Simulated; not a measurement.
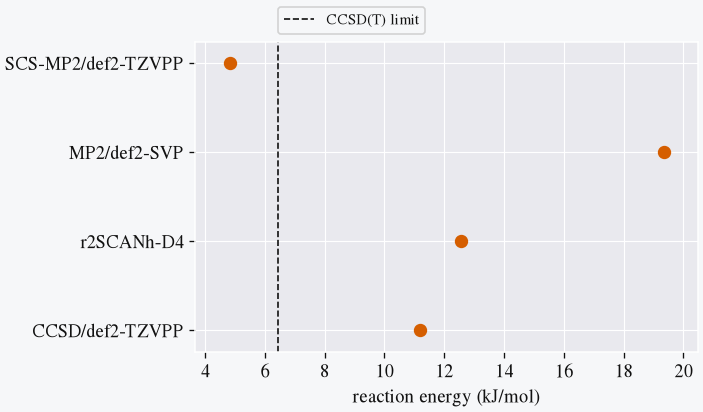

Electronic reaction energy of C₇H₈O (COc1ccccc1) + HCl (Cl) → C₆H₅Cl (Clc1ccccc1) + CH₄O (CO) (SMILES in brackets) at several levels (functionals in def2-TZVPP unless a basis is named), isolated molecules at PBE0-D4 triple-zeta geometries, minima by their frequencies, no zero-point or thermal terms. The line is frozen-core CCSD(T) at the basis limit (MP2 extrapolated from triple and quadruple zeta, plus CCSD(T) less MP2 in a smaller set). The distance of SCS-MP2/def2-TZVPP, MP2/def2-SVP and CCSD/def2-TZVPP to the limit includes basis error. The limit lies 4.7 kJ/mol from CCSD(T)/def2-TZVPP, so the line itself is uncertain by a part of that.

Which level comes closest to the line (CCSD(T) limit), and which misses most?

Closest SCS-MP2/def2-TZVPP (4.8 kJ/mol), against 6.5 kJ/mol; farthest MP2/def2-SVP (19.3 kJ/mol).

What do zero-point energy and temperature add?

Zero-point change 6.5 kJ/mol; at 298.15 K and 1 bar the CCSD(T) limit plus thermal terms gives an enthalpy of reaction of 12.0 and a free energy of 5.2 kJ/mol (harmonic PBE0-D4 modes, ideal gas).

Caveats: one conformer of each flexible molecule.
